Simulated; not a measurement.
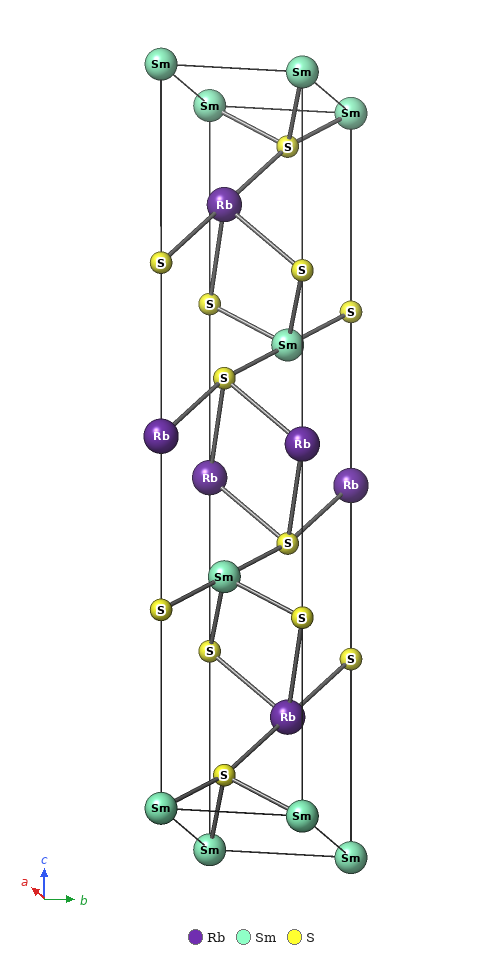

Ball-and-stick representation of a periodic structure, projected from a general direction. The frame is the conventional unit cell; atoms at its boundary are shown with their periodic copies.

Edges and angles: a = 4.16 Å, b = 4.16 Å, c = 22.67 Å, α = 90.00°, β = 90.00°, γ = 120.00°.

Contacts drawn as bonds: Rb–S up to 4.16 Å, S–Sm up to 3.58 Å (cut-off distances).

> Determine the stoichiometry.

RbSmS2. The cell holds 3 Rb, 3 Sm, 6 S, counting shared atoms by their share.

> Which of the Bravais lattices applies?

Rhombohedral (trigonal R) lattice; the crystal system is trigonal.

> What space-group symmetry does the structure have?

R-3m (No. 166), with Rb on 3b, Sm on 3a and S on 6c.

> Structure type?

Α-NaFeO₂ type.

> What kind of network do the bonds form?

With all bonds counted the structure is a three-dimensional framework. Leaving out the bonds to Rb, what remains is SmS2 layers parallel to (001).

Origin of the cell: a structure type known for this compound. Earlier steps of the study, as a rule a relaxation of our own, may have changed the cell and positions, so they can lie some per cent off the listed ones. It was run through an electronic-structure code as a DFT input.

Timing: the PBE+U single point behind this (4 atoms in its input) took 4 s (wall time) on 4 threads of AMD EPYC 9R45 (Zen 5), with a peak memory of 0.89 GiB. Launch command: `dft run input.yaml --threads 4 --pin off --max-ram 9216MiB --backend cpu --events-out ev --progress --plain --runs-dir out`. The host was shared, so the time is rough. The program was a development build.
